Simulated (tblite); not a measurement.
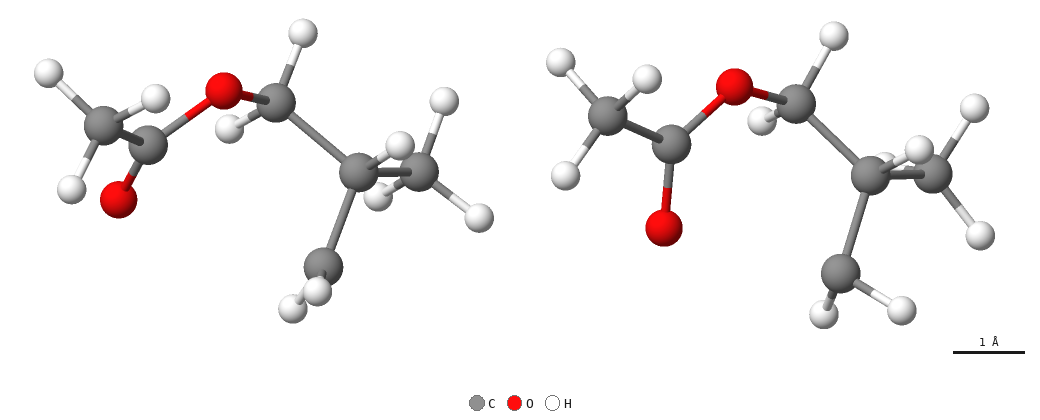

Two geometries of C₆H₁₁O₂ (multiplicity 2), drawn at one scale. One is the start of a relaxation, the other its converged end. A ball-and-stick model, seen from a free direction.

Theory: GFN2-xTB geometry optimisation, gas phase (tblite). 

**Which of the two is the end point?**

The left one is the relaxed one. The energy falls by 130.0 kJ/mol in 112 geometry steps. The atom that moves furthest after the best rigid fit is an H atom (1.10 Å). By element the largest moves are H 1.10 Å, O 0.88 Å, C 0.27 Å. Some distances before and after: C–C 1.483 → 1.555 Å, C–O 1.258 → 1.202 Å, C–H 1.126 → 1.072 Å, C–H 1.138 → 1.095 Å. Bond angles that change, for instance: O–C–C 124.9° → 110.6°, C–C–H 107.9° → 121.3°, C–O–C 130.4° → 117.7°. Groups turn about C–O by about 35°, C–C by about 30°, C–C by about 20°.

The GFN2-xTB geometry optimisation behind this (19 atoms in its input) needed 0.71 s (wall time) on one thread of Arm Neoverse V1, with a peak memory of 0.18 GiB. The host was shared, so the time is rough.
